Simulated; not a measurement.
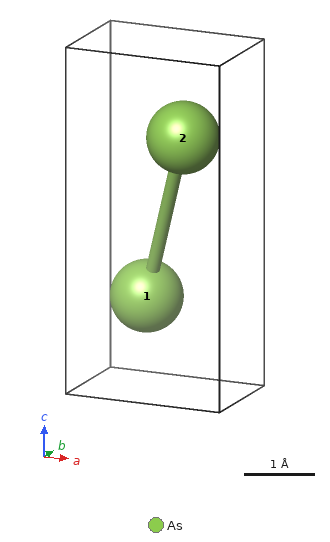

The structure as given in the input (ball-and-stick view of the cell of the calculation, seen slightly off an axis; atoms are numbered from 1 in the order of the input). An atom can appear more than once, as a periodic image. Near neighbours in the periodic cell (some may lie outside the picture): As has 12 As at 2.98 to 3.04 Å.

# Run report: As, single-point calculation

- system: As (P6₃/mmc, 2 atoms in the cell)
- method: DFT, PBE, all-electron LAPW, scalar-relativistic, no spin polarisation

It belongs to a series of runs on one base structure; here: all sphere radii typed as 1.05 A. Figures and captions count atoms from 1; the log counts them from 0 in places.

The input:
```yaml
crystal:
  lattice:
    - [2.9825923568, 0.0, 0.0]
    - [-1.4912961784, 2.5830007501, 0.0]
    - [0.0, 0.0, 5.0049187249]
  atoms:
    - { symbol: As, position: [0.3333333333, 0.6666666667, 0.25] }
    - { symbol: As, position: [0.6666666667, 0.3333333333, 0.75] }
kpoints:
  mp_grid: { grid: [15, 15, 8] }
scf:
  occupations: { method: fermi_dirac, width: 0.08 }
hamiltonian:
  xc: pbe
  pseudopotentials:
    kind: all_electron
    lapw: { basis_error: 0.001, muffin_tin_radii: { As: 1.05 } }
output:
  forces: true
  stress: true
  eigenvalues: true
```

Launch command:
```bash
dft run input.yaml --threads 1 --pin off --max-ram 2048MiB --backend cpu --events-out ev --progress --plain --runs-dir out
```

Log:
```
LAPW: plane waves up to 10.948 Å⁻¹, error target 1.0e-3 eV per atom; small_component_spin mean_spin; As in spheres of 1.050 Å, 23 of its electrons in bands, Dirac shells [] (how accurate: hamiltonian.pseudopotentials.lapw.basis_error, Limitations)
Engine: dft, aarch64-unknown-linux-gnu
Pseudopotentials: kind: all_electron
Pseudopotential: As, LAPW, valence charge 23, lapw/all_electron/scalar/gaussian/As, Koelling and Harmon's equation, gaussian nucleus
Functional definition: PBE
  parameter kappa = 0.804
  parameter beta = 0.06672455060314922
  exchange = pbe_x(kappa = kappa, mu = beta*pi^2/3)
  correlation = pbe_c(beta = beta)
Crystal: 2 atoms, lattice volume = 38.558 Å³
Basis set: ecut = 456.6552339809011 eV, 869 PW (Γ), exchange–correlation at level 2
Bands: 28, of which v1, the nominal top of the filled ones, is band 23 counted from 1 (22 counted from 0)
Symmetry: 24 space group operations
Space group: P63/mmc (ITA 194), of the structure as read, at distance tolerance 3.4e-5 Å
k-points: 135 of 1800
Non-local potential: As, projectors of the file, none
Initial density: superposition of atomic densities (chi_scale 0.1, normalization cell)
Initial wavefunctions: plane waves of lowest kinetic energy (no species holds an atomic orbital)
Functional: x = pbe(κ = 0.804, μ = 0.2195149727645171), c = pbe(β = 0.06672455060314922)
iter 1 solved again at ethr=7.90e-5 eV; its pass at ethr=1.00e-1 eV (dr2=3.63e-2 eV) is discarded
SCF iter   1: F=—  HF=-123046.877610 eV  |F-HF|=—  |Δ(HF+E_count)|=         —  Δρ=9.93e-3  dr2=3.68e-2  ethr=7.90e-5  ⟨swp⟩=3.0  Hψ=24888  notcnv=0
preconditioner: auto → Kerker (q_TF=auto, 2.810 Å⁻¹)  [metal: Δε(μ)=0.028 eV  Ē_g=11.059 eV  σ=0.080 eV  W_gap=0.09  n_scr=22 (ndim 8)  ℏωp=18.9 eV  f_vac=0.000  D(μ)=1.08/eV (n_scr^D=2)]
SCF iter   2: F=—  HF=-123046.868914 eV  |F-HF|=—  |Δ(HF+E_count)|=   8.70e-3  Δρ=6.56e-3  dr2=1.69e-2  ethr=7.90e-5  ⟨swp⟩=2.0  Hψ=10210  notcnv=0
SCF iter   3: F=—  HF=-123046.867047 eV  |F-HF|=—  |Δ(HF+E_count)|=   1.87e-3  Δρ=2.64e-3  dr2=3.03e-3  ethr=3.67e-5  ⟨swp⟩=2.0  Hψ=10214  notcnv=0
SCF iter   4: F=—  HF=-123046.865985 eV  |F-HF|=—  |Δ(HF+E_count)|=   1.06e-3  Δρ=9.10e-4  dr2=3.59e-4  ethr=6.59e-6  ⟨swp⟩=2.0  Hψ=10217  notcnv=0
iter 5 solved again at ethr=1.53e-8 eV; its pass at ethr=7.80e-7 eV (dr2=7.02e-6 eV) is discarded
SCF iter   5: F=—  HF=-123046.866004 eV  |F-HF|=—  |Δ(HF+E_count)|=   1.89e-5  Δρ=1.49e-4  dr2=7.03e-6  ethr=1.53e-8  ⟨swp⟩=2.0  Hψ=17974  notcnv=0
SCF iter   6: F=—  HF=-123046.866005 eV  |F-HF|=—  |Δ(HF+E_count)|=   1.67e-6  Δρ=3.76e-5  dr2=4.51e-7  ethr=1.53e-8  ⟨swp⟩=2.0  Hψ=10218  notcnv=0
SCF iter   7: F=-123046.866006 eV  HF=-123046.866006 eV  |F-HF|=7.44e-9  |Δ(HF+E_count)|=   2.34e-7  Δρ=7.48e-6  dr2=2.10e-8  ethr=9.80e-10  ⟨swp⟩=3.0  Hψ=10791  notcnv=0
SCF 1 converged in 7 iterations: F = -123046.866006 eV  dr2 = 2.10e-8
```

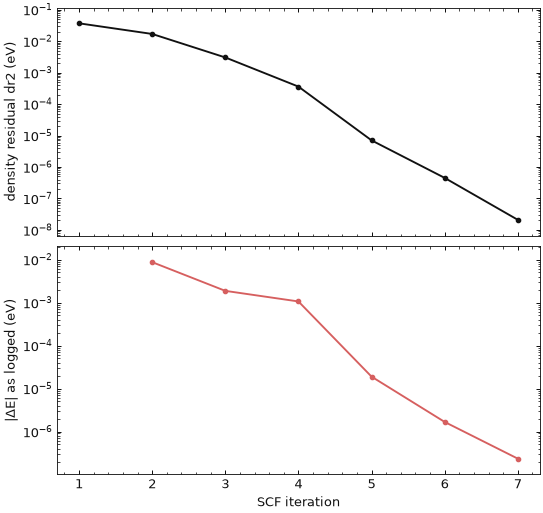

Convergence of the self-consistent field: density residual dr2 and size of the energy change against the SCF iteration. The residual falls at every step.

```
SCF converged after 7 iterations
Free energy (F): -123046.866006 eV
Harris-Foulkes:  -123046.866006 eV  (|F-HF|=7.44e-9)
Internal energy: -123046.843551 eV  (E = F + TS)
E sigma→0 (E₀):  -123046.854778 eV
Entropy (-TS):   -0.022455 eV (-11.227 meV/atom)
Fermi energy:    13.131128 eV
--- Per-component energies (eV) ---
  E_band       = -2480.624197
  E_kinetic    = 125792.109089
  E_xc         = -4562.821502
  E_electrostatic = -244276.131138  (all electrons and nuclei)
  E_smearing   = -0.022455  (= −TS)
  E_closure    = 0.000000  (closes the sum)
  E_atoms      = -123038.517827  (free atoms, spherical and without spin; not in F)
  Σ components = -123046.866006   (vs F -123046.866006, Δ=0.00e0)
  Basis errors (estimates in eV, not in F): energy 4.7e-4 per atom: plane waves 4.7e-4 (2.7e-4 summed), levels above the bands 1.3e-44, relativity 6.6e-8, radial functions 1.6e-6, core shells 5.1e-11; eigenvalues (radial functions only) 1.4e-4; not estimated: angular momenta, meshes, grids; target (lapw.basis_error) 1.0e-3; muffin-tin radii As 1.050 Å
--- Forces (eV/Å), atoms counted from 1 ---
  atom   1  As    -0.00000000     0.00000000    -0.00000000
  atom   2  As    -0.00000000    -0.00000000     0.00000000
  max |Σ_I F_I| component: 3.47e-18 eV/Å
--- Stress (GPa, compression-positive) ---
        0.016797      -0.000000       0.000000
        0.000000       0.016797       0.000000
        0.000000       0.000000      -0.000292
  P = ⅓ Tr σ = 0.0111 GPa (0.111 kbar)
--- Band table (eV; the first three rows and the last of 135) ---
  k-point 0: bands = ["-172.8035", "-172.8035", "-116.1762", "-116.1758", "-116.1758", "-116.1758", "-116.1757", "-116.1757", "-23.2175", "-23.2131", "-23.2131", "-23.2116", "-23.2114", "-23.2114", "-23.2024", "-23.2024", "-23.1830", "-23.1830", "-1.9884", "2.0663", "6.3398", "17.2851", "17.2851", "18.3645", "18.7995", "18.7995", "22.8756", "24.6182"]
  k-point 1: bands = ["-172.8035", "-172.8035", "-116.1762", "-116.1758", "-116.1758", "-116.1758", "-116.1757", "-116.1757", "-23.2173", "-23.2136", "-23.2136", "-23.2118", "-23.2117", "-23.2117", "-23.2011", "-23.2011", "-23.1835", "-23.1835", "-1.9016", "1.6973", "6.8814", "17.3405", "17.3405", "17.5519", "18.7456", "18.7456", "22.9541", "24.8482"]
  k-point 2: bands = ["-172.8035", "-172.8035", "-116.1761", "-116.1758", "-116.1758", "-116.1758", "-116.1757", "-116.1757", "-23.2166", "-23.2144", "-23.2144", "-23.2125", "-23.2125", "-23.2124", "-23.1981", "-23.1981", "-23.1850", "-23.1850", "-1.6424", "0.9217", "8.1718", "15.7772", "17.5006", "17.5006", "18.5866", "18.5866", "23.1872", "24.9219"]
  k-point 134: bands = ["-172.8034", "-172.8034", "-116.1761", "-116.1761", "-116.1761", "-116.1761", "-116.1759", "-116.1759", "-23.2146", "-23.2146", "-23.2033", "-23.2033", "-23.1944", "-23.1944", "-23.1942", "-23.1942", "-23.1816", "-23.1816", "3.9516", "3.9516", "8.2763", "8.2763", "9.3347", "9.3347", "16.1123", "16.1123", "21.9713", "21.9713"]
```

Summary:

```tsv
quantity	value
outcome	converged
space group (tolerance 0.01 Å)	P6₃/mmc (194)
electrons in bands (core shells apart)	46
free energy	−123046.8660 eV
Fermi energy	13.131 eV
pressure	0.01 GPa
largest force (length of the vector)	under 0.001 eV/Å
hardware	1 thread of Arm Neoverse V1, 24 GiB of memory available, shared host
wall time	50 s
peak memory	0.59 GiB
```
